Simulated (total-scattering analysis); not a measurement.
# Simulated diffraction from liquid Cu₂₀Ni₈₀

600 atoms of liquid Cu₂₀Ni₈₀ at 1990 K were simulated by classical molecular dynamics, EAM Cu-Ni potential (Onat and Durukanoglu, J. Phys.: Condens. Matter 26, 035404 (2014)). The density is 7.51 g/cm³. All curves are averages over 8.4 ps. How it was made: 600 atoms placed at random at 7.89 g/cm³, melted at 2330 K for 8 ps, cooled at 100 K/ps. Whether it lies above its melting point isn't tested.

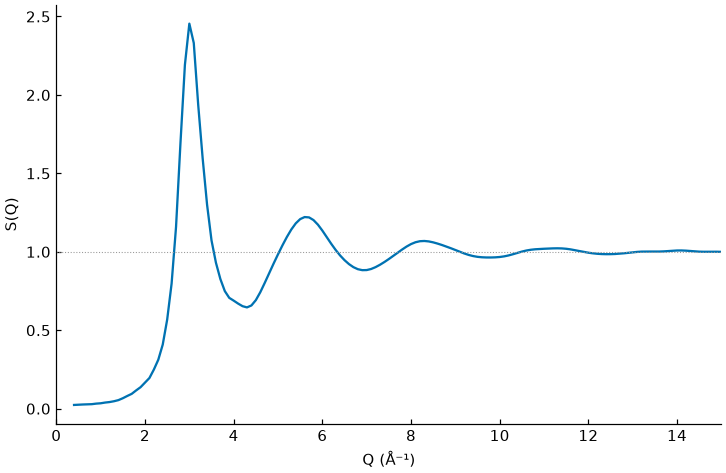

S(Q) has its highest peak at Q = 3.02 Å⁻¹, where it reaches about 2.5. The neutron curve nearly falls on the X-ray one that is drawn, although some pairs have other weights for each. The nearest neighbours lie 2.44 Å apart, so the product of peak position and distance is 7.4. Close-packed liquid metals have 7.3 to 7.8. Another peak follows at 5.6 Å⁻¹.

The run (LAMMPS, dynamics of 13287 steps in all, CuNi4, 600 atoms) took 14 s on 1 thread of Arm Neoverse V2, shared host.
